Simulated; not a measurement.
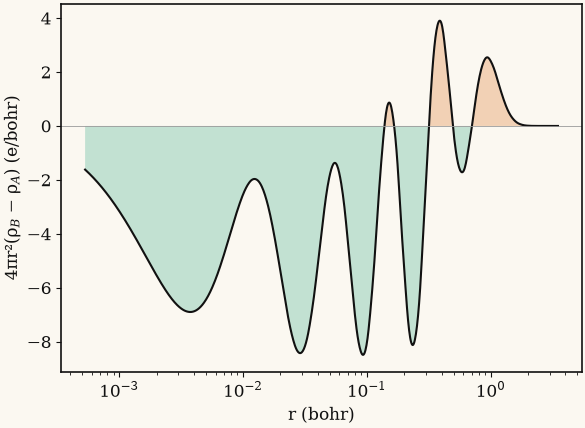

Two nuclei with the same 78 electrons, [Xe] 4f14 5d10, were computed: Am¹⁷⁺; Bk¹⁹⁺. Level of theory: scalar-relativistic Kohn-Sham, LB94 model potential, spin-unpolarised, spherical densities, finite nucleus. Computed with the in-house radial solver.

The plot shows the radial density of run B less that of run A; on the logarithmic r axis, areas aren't charges.

Assign A and B and describe the change of the density.

Answer. A is Bk¹⁹⁺; B is Am¹⁷⁺. B holds 1.6 electrons more than A where the difference is positive (most at r = 0.39 bohr) and 1.6 electrons fewer where it is negative (most at r = 0.093 bohr), with no net change. The larger nuclear charge draws every shell in.

Time and hardware: of two timed runs behind this, the shorter needed 4.6 s of wall time and the longer 4.7 s, on one thread (processor not recorded).
